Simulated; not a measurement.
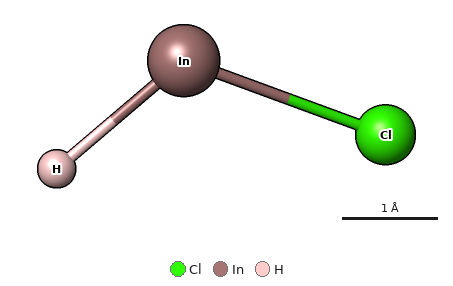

*The input geometry (ball-and-stick view, seen at a tilt). Sticks mark near contacts.*

# Run report: InHCl, geometry relaxation

System: InHCl, multiplicity 2, SMILES [Cl][InH].
Method: PBE0/def2-SVP, UKS, core potentials def2-SVP.

The geometry comes from this level: PBE0-D4/def2-TZVP. Figures and captions count atoms from 1; the log counts them from 0 in places.

Input
```yaml
basis:
  gaussian:
    orbitals: def2-SVP
crystal:
  periodic: [false, false, false]
  atoms:
    - {symbol: Cl, position_ang: [-1.649800, 0.396800, -0.867400]}
    - {symbol: In, position_ang: [0.409500, 0.542400, 0.286100]}
    - {symbol: H, position_ang: [1.229400, -1.003900, 0.568100]}
magnetization:
  spin_polarized: true
  initial_magnetization: 1
hamiltonian:
  xc: pbe0
relax: {}
```

Machine: 1 thread of Arm Neoverse V2, 24 GiB of memory available, shared host.

Command:
```bash
dft run molecule.yaml --threads 1 --pin off --max-ram 3480MiB --events-out events.jsonl --progress --plain --runs-dir runs
```

The program's output
```
The last accepted step is kept in runs//last_step.txt (removed where the run ends without a failure and the disk answers)
Functional definition: PBE0
  name "PBE0"
  parameter a = 0.25
  parameter kappa = 0.804
  parameter beta = 0.06672455060314922
  exchange = (1 - a)*pbe_x(kappa = kappa, mu = beta*pi^2/3) + a*exact_x
  correlation = pbe_c(beta = beta)
590 factors; integrals over basis functions are off by at most 3.1e-4 eV
mean field evaluation 1: about -17704.0215 eV, gradient 1.1e1 eV
mean field evaluation 2: about -17703.4810 eV, gradient 1.5e1 eV
mean field evaluation 4: about -17704.9773 eV, gradient 4.2e-1 eV
mean field evaluation 8: about -17704.9798 eV, gradient 1.2e-2 eV
mean field evaluation 16: about -17704.9798 eV, gradient 3.5e-5 eV
mean field -17704.97981176 eV, -650.6460072160 hartree, gradient 3.5e-5 eV, S^2 0.756277; 0 other end points of the search recorded, 0 dependent functions left out
the calculation of the forces begins
reference -17704.97983929 eV, -650.6460082275 hartree; 20, 19 occupied and 29, 30 virtual orbitals, 590 factors
relax step   1: F+E_penalty+E_count = -17704.97981176 eV  Δ(F+E_penalty+E_count) = +0.000e0 eV  max|allowed force component| = 2.629e-1 eV/Å  Δτ_max = 0.0000 Å  (27 SCF iters, accepted)
these checks for a lower state are left out or cut short: starts, cluster_reference, orbital_swaps, neighbouring_geometries, increment
590 factors; integrals over basis functions are off by at most 3.0e-4 eV
mean field -17704.98413824 eV, -650.6461662109 hartree, gradient 1.6e-5 eV, S^2 0.756758; 0 other end points of the search recorded, 0 dependent functions left out
the calculation of the forces begins
reference -17704.98416569 eV, -650.6461672197 hartree; 20, 19 occupied and 29, 30 virtual orbitals, 590 factors
relax step   2: F+E_penalty+E_count = -17704.98413824 eV  Δ(F+E_penalty+E_count) = -4.326e-3 eV  max|allowed force component| = 3.779e-2 eV/Å  Δτ_max = 0.0191 Å  (32 SCF iters, accepted)
these checks for a lower state are left out or cut short: starts, cluster_reference, orbital_swaps, neighbouring_geometries, increment
590 factors; integrals over basis functions are off by at most 3.1e-4 eV
mean field evaluation 32: about -17704.9843 eV, gradient 1.4e-5 eV
mean field -17704.98426926 eV, -650.6461710258 hartree, gradient 1.4e-5 eV, S^2 0.756664; 0 other end points of the search recorded, 0 dependent functions left out
the calculation of the forces begins
reference -17704.98429672 eV, -650.6461720350 hartree; 20, 19 occupied and 29, 30 virtual orbitals, 590 factors
relax step   3: F+E_penalty+E_count = -17704.98426926 eV  Δ(F+E_penalty+E_count) = -1.310e-4 eV  max|allowed force component| = 7.309e-4 eV/Å  Δτ_max = 0.0031 Å  (27 SCF iters, accepted)
```

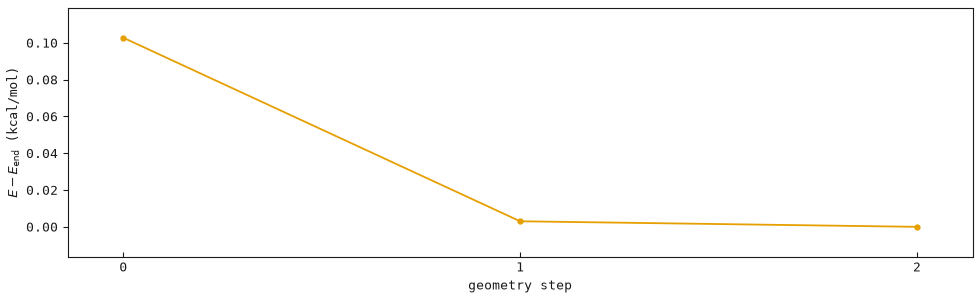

*Progress of the relaxation, step by step (the first geometry is step 0 here and step 1 in the log).*

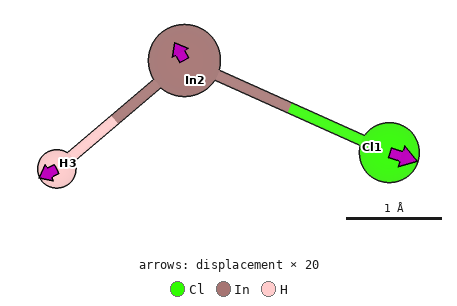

*The starting structure with the displacements as pink arrows, magnified 20 times (ball-and-stick view, seen at a tilt). The two geometries are laid on each other by the best rigid fit.*

The atom that moves furthest after the best rigid fit is Cl1 (0.016 Å). By element the largest moves are Cl 0.016 Å, In 0.011 Å, H 0.011 Å. Distances before and after: Cl1–In2 2.365 → 2.390 Å, In2–H3 1.773 → 1.786 Å. After 2 geometry steps the energy has fallen by 0.10 kcal/mol. Largest force component: 0.26 eV/Å at the start, 0.00073 eV/Å at the end. (Atoms are counted from 1 in the order of the input.)

```
590 factors; integrals over basis functions are off by at most 3.1e-4 eV
mean field -17704.98426926 eV, -650.6461710258 hartree, gradient 1.4e-5 eV, S^2 0.756664; 1 other end points of the search recorded, 0 dependent functions left out
the calculation of the forces begins
reference -17704.98429672 eV, -650.6461720350 hartree; 20, 19 occupied and 29, 30 virtual orbitals, 590 factors
Total energy: -17704.98429672 eV, -650.6461720350 hartree
Atom 0 at    -1.663858     0.397720    -0.875063 Å, force     0.000126     0.000101     0.000080 eV/Å
Atom 1 at     0.416667     0.549706     0.290866 Å, force    -0.000631     0.000630    -0.000279 eV/Å
Atom 2 at     1.236291    -1.012126     0.570997 Å, force     0.000506    -0.000731     0.000199 eV/Å
Dipole moment:     0.491333     0.105977     0.283087 e Å
```

Trajectory as extended XYZ (Å, eV, eV/Å), 3 frames, from step=1 to step=3
```
3
Properties=species:S:1:pos:R:3:forces:R:3 step=1 energy=-17704.97981
Cl   -1.6498    0.3968   -0.8674   -0.2629  -0.0227  -0.1477
In    0.4095    0.5424    0.2861    0.2161   0.1213   0.1328
H     1.2294   -1.0039    0.5681    0.0468  -0.0986   0.0149
3
Properties=species:S:1:pos:R:3:forces:R:3 step=2 energy=-17704.98414
Cl   -1.6665    0.3983   -0.8765    0.0378   0.0030   0.0212
In    0.4173    0.5510    0.2914   -0.0252  -0.0274  -0.0170
H     1.2383   -1.0140    0.5719   -0.0126   0.0244  -0.0042
3
Properties=species:S:1:pos:R:3:forces:R:3 step=3 energy=-17704.98427
Cl   -1.6639    0.3977   -0.8751    0.0001   0.0001   0.0001
In    0.4167    0.5497    0.2909   -0.0006   0.0006  -0.0003
H     1.2363   -1.0121    0.5710    0.0005  -0.0007   0.0002
```

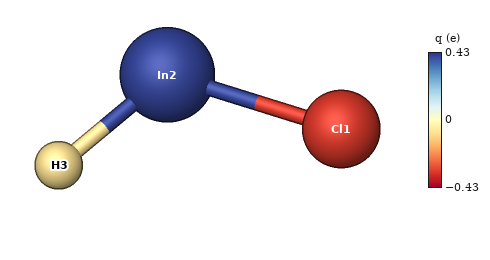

*Mulliken charges, as the colour of each atom (ball-and-stick view, seen at a tilt; atoms are numbered from 1 in the order of the input).*

By element: Cl −0.33, In +0.40 and H −0.08 e.

Results in brief

| quantity | value |
| --- | --- |
| outcome | converged |
| total energy | −650.646172 hartree |
| basis functions | 49 |
| largest force | 0.001 eV/Å |
| ⟨S²⟩ | 0.757 |
| SCF solution under orbital rotations | stable |
| dipole moment | 2.77 D |
| wall time | 8.1 s |
| peak memory | 0.13 GiB |
